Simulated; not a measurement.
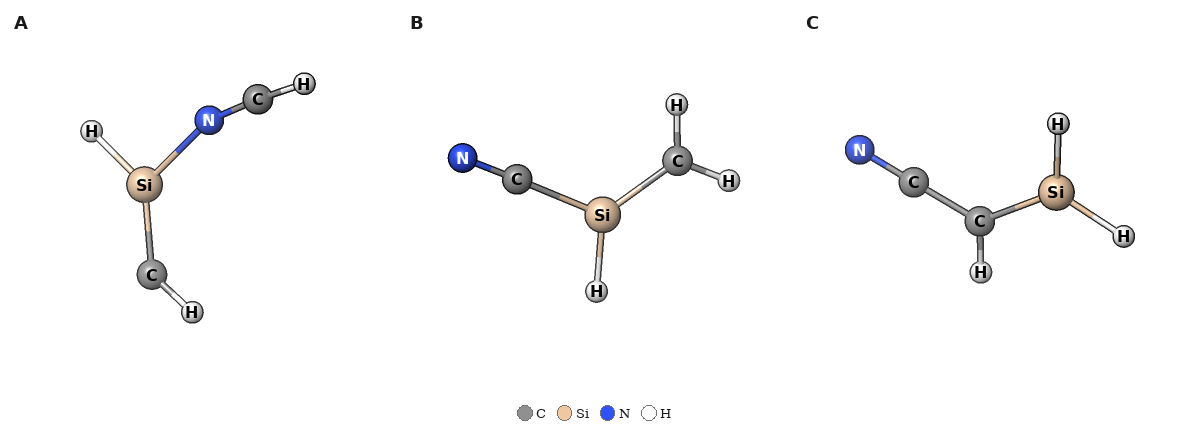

3 stationary structures of one formula. Geometries: PBE0-D4/def2-TZVP. Electronic energies: PBE0-D4/def2-TZVPP, without zero-point energy. No frequency run is at hand to confirm each as a minimum. Each is one conformer, not always the lowest.

> Rank them by energy, lowest first.

B is lowest (Cs); C lies 0.103 eV above it (Cs), A lies 3.460 eV above it (Cs).

Run times: 3 timed runs behind this (PBE0-D4/def2-TZVPP; inputs of 7 atoms) took 1.4 to 1.8 s of wall time each, on 2 threads of Intel Xeon 6975P-C. The hosts were shared, and the program was a development build.
